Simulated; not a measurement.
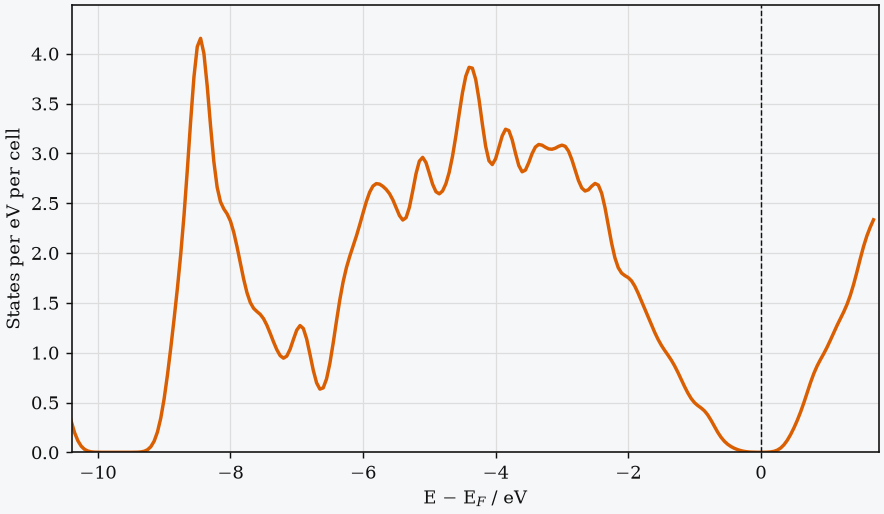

Density of states. Energies are counted from the Fermi level. The curve is built from the levels of the k mesh with Gaussians 0.3 eV wide, which also blur the band edges.

System: B3SbAs2, space group Imm2 (No. 44), 6 atoms in the cell.

DFT, PBE with spin-orbit coupling, plane waves, PAW, 10×10×10 k mesh, Fermi-Dirac smearing of 0.02 eV.

### Metal or insulator, going by the density of states?

There is a gap; over the k points computed it is 0.80 eV (indirect; the smallest direct gap is 1.40 eV).

### How wide is the upper valence band?

The upper group of valence states starts about 8.7 eV under the valence-band top (which lies at −0.4 eV on this axis), with a gap beneath it; it holds about 18 electrons a cell.

The run behind this (6 atoms in its input) needed 88 s on 4 threads of Arm Neoverse V1, with a peak memory of 1.9 GiB. The host was shared, so the time is rough. The program was a development build.
